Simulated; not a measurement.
# The potential step between two gates: H-CC-H chair under H-CC-F chair, AC

Two oppositely charged gates put a neutral stack in a displacement field D. The voltage between them is D/ε₀ times an electrical distance, shorter than the real one because the stack screens.

How it was computed: unnamed code, plane waves with PAW datasets (the program's set soft_2), PBE-D3(BJ); isolated slab, charged sheets 6 Å from the outer atoms behind model barriers, atoms held. Voltages count from the uncharged case.

```tsv
run	D/ε₀ (V/nm)	step in an electron's potential, upper less lower gate (eV)
run 1	−1.810	−1.699
run 2	0.000	0.000
run 3	0.905	0.877
run 4	1.810	1.768
run 5	2.714	2.673
run 6	3.619	?
```

Q: Estimate the withheld value from the rows shown.

A least-squares line through the 5 rows shown has slope 0.9659 and intercept 0.0247; no row lies more than 0.027 eV off it. The size of the slope, 0.966 nm, is the electrical distance; the sheets are 2.022 nm apart, and screening reaches beyond the outer atoms. At 3.619 it gives 0.9659 × 3.619 + 0.0247 = 3.520 eV, beyond the rows fitted. Rounding and scatter of the rows alone allow about ±0.034 eV there.

The run itself gives 3.617 eV: a miss of +0.097 eV, or 2.7 % of the value. Screening changes with the field.

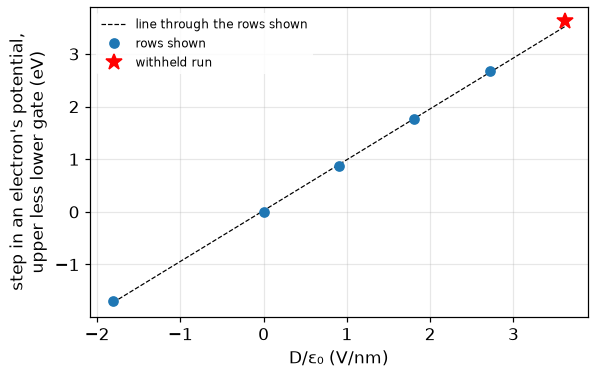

The fit and the withheld run.

Caveats: The gates are model sheets, not atoms.

Wall times in the study that this comes from, which may hold more runs than are used here (PBE-D3(BJ), H3C4F, 8 atoms, cutoff 420 eV), all on 2 threads of Intel Xeon Platinum 8488C (Sapphire Rapids), shared host:

| run | k-mesh | runs | wall time |
| --- | --- | --- | --- |
| cell relaxation | 18×18×1 | 1 | 68 s |
| SCF, bands and DOS | 36×36×1 | 3 | 41 to 47 s each |
| SCF and bands | 36×36×1 | 3 | 47 to 50 s each |

[Logs are printed without paths, hosts, clocks, repeated set-up lines and the standing remarks that a program may print on its own settings, such as how far it seeks lower states.]
